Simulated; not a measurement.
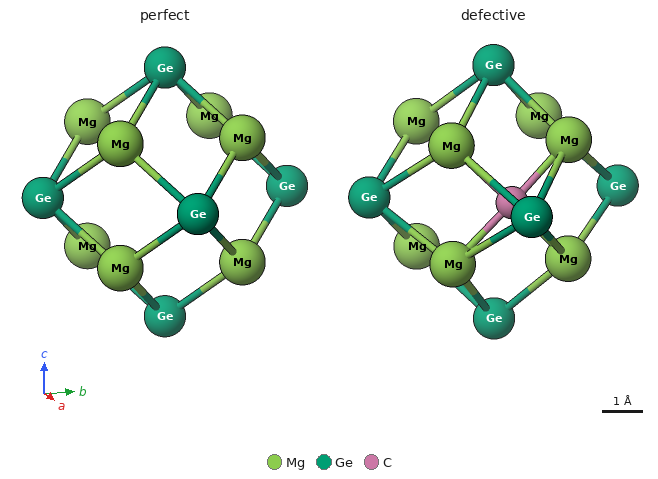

Left: perfect Mg2Ge. Right: the same region with one point defect, after relaxing the atoms in a supercell of 96 sites. Style: ball-and-stick. Shown: the atoms within 4.6 Å of one point, in a slice 5.0 Å thick across the line of sight, slightly off an axis.

All numbers below come from an electronic-structure code, DFT, PBEsol, PAW, plane waves. Settings: plane-wave cutoff 420 eV; k-point mesh 1 × 1 × 1; mesh shifted by (0.25, 0.25, 0.25); collinear spin. Fermi-Dirac smearing of 0.01 eV. A uniform background neutralises the charged cell. The axes drawn are those of the host's conventional cell.

### Which defect is it?

An extra carbon atom is put between the host's atoms (an interstitial).

The charge state of the cell is −1.

### What does the relaxation do around it?

The C atom starts with 8 Mg at 2.75 to 2.76 Å, 6 Ge at 3.18 Å around its place and ends with 1 Ge at 1.95 Å, 4 Mg at 2.14 to 2.16 Å. Of the host's atoms, a germanium atom moves furthest from its site, by 0.44 Å. The C atom itself moves 1.65 Å from where it was put. The cell's net moment is 1.00 μB.

Limits of the set-up: the cell is charged, on a uniform background, and energies carry no finite-size correction.

Time and hardware: the PBEsol relaxation behind this (97 atoms in its input) took 77 s of wall time on one NVIDIA GB300 GPU, with 8 threads of Arm Neoverse V2. The command was `dft run in.yaml --threads 8 --pin off --max-ram 118750MiB --runs-dir r --events-out ev --progress --plain --backend cuda --devices 0,`. The machine was shared with other jobs. The program was a development build.
